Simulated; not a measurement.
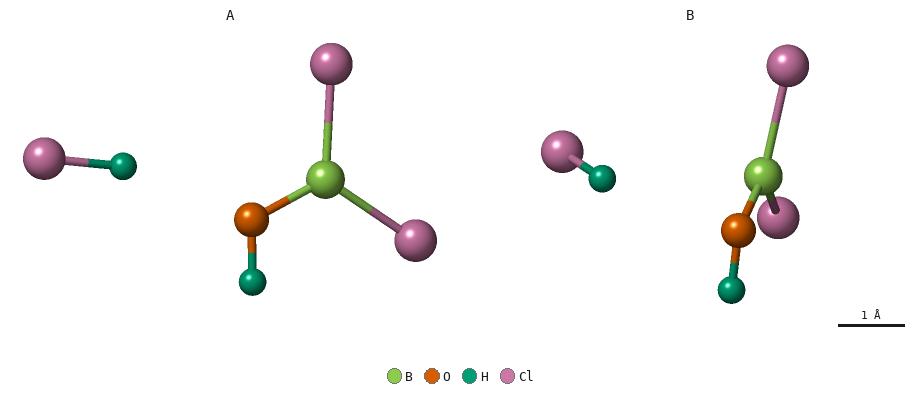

Two geometries of BH2OCl3, drawn at one scale. One is the start of a relaxation, the other its converged end. Style: ball-and-stick. Shown at a tilt.

The calculation used RHF/cc-pVDZ. (no spin polarisation; force threshold 0.03 eV/Å; at most 50 steps)

Which geometry has the lower energy?

Answer. Structure A is the relaxed one. The run was meant to prepare an end point of a later path (reaction) calculation, from a guessed geometry; whether the relaxed structure still is that end point isn't judged here. The energy falls by 6.33 kcal/mol in 24 accepted moves (31 points after the start). Largest force component: 1.2 eV/Å at the start, 0.023 eV/Å at the end. The line search rejected the trial steps at points 6, 9, 13, 16, 20, 23, 30 of the run, counted from 0. The forces were under the threshold at step 24 (counted from 0), but the run went on from there. The largest move after the best rigid fit is that of a Cl atom, 1.72 Å. By element the largest moves are Cl 1.72 Å, O 0.93 Å, H 0.71 Å, B 0.39 Å. Among the contacts that change: Cl–H 1.321 → 1.281 Å, B–O 1.370 → 1.338 Å.

Limits of the set-up: the start holds two separate molecules, 2.2 Å apart at their closest, whose relative position is a soft coordinate and is computed without a dispersion correction; Hartree-Fock leaves out electron correlation.

The run behind this (7 atoms in its input) took 1.7 min of wall time on one thread of Intel Xeon Platinum 8259CL (Skylake/Cascade Lake), with a peak memory of 0.21 GiB. The command was `dft run input.yaml --threads 1 --pin off --max-ram 2048MiB --backend cpu --events-out ev --progress --plain --runs-dir out`. The host was shared, and the program was a development build.
